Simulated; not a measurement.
```xyz
7

C     0.3112    1.9085    0.5098
F    -1.3676   -1.7100    0.7323
F     1.3156   -1.9115   -0.0923
F    -0.6627   -1.1052   -1.9243
N     0.1293    0.7513    0.1991
O     0.4856    3.0176    0.8076
Ti   -0.1502   -1.0185   -0.2779
```

Geometry: PBE0-D4/def2-SVP.

Computed with isolated molecule in a Gaussian basis; Kohn-Sham density functional theory, functional PBE0.

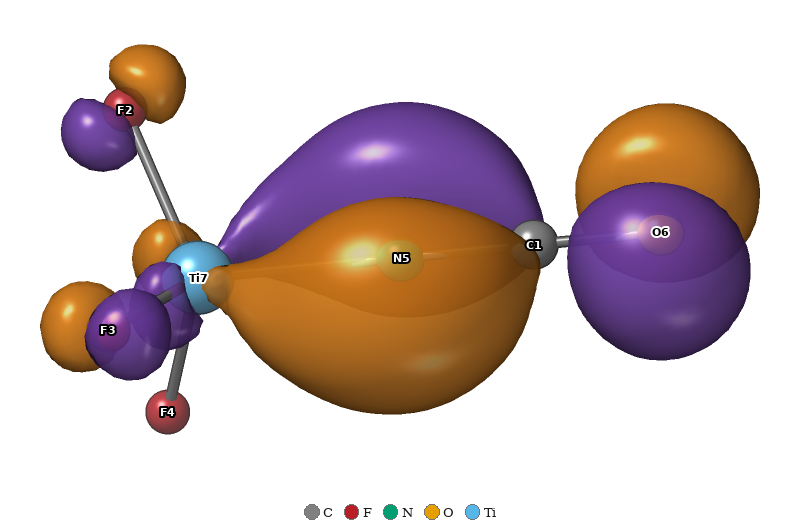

CF3NOTi. The HOMO at ±0.1 Å⁻³ᐟ² (orange and purple are the two phases), seen at a tilt.

Question: Where does this orbital lie, and at what energy?

Answer: It lies mainly on N5 (about 45 %), O6 (about 30 %), C1 (about 10 %) and Ti7 (about 10 %); largely a combination of lone pairs on N5 and O6. It is one of a degenerate set, so its orientation is arbitrary. Its energy is −9.75 eV.

Time and hardware: the run behind this (7 atoms in its input) needed 6.6 s of wall time on 2 threads of Arm Neoverse V2. The host was shared with other jobs. The program was a development build.
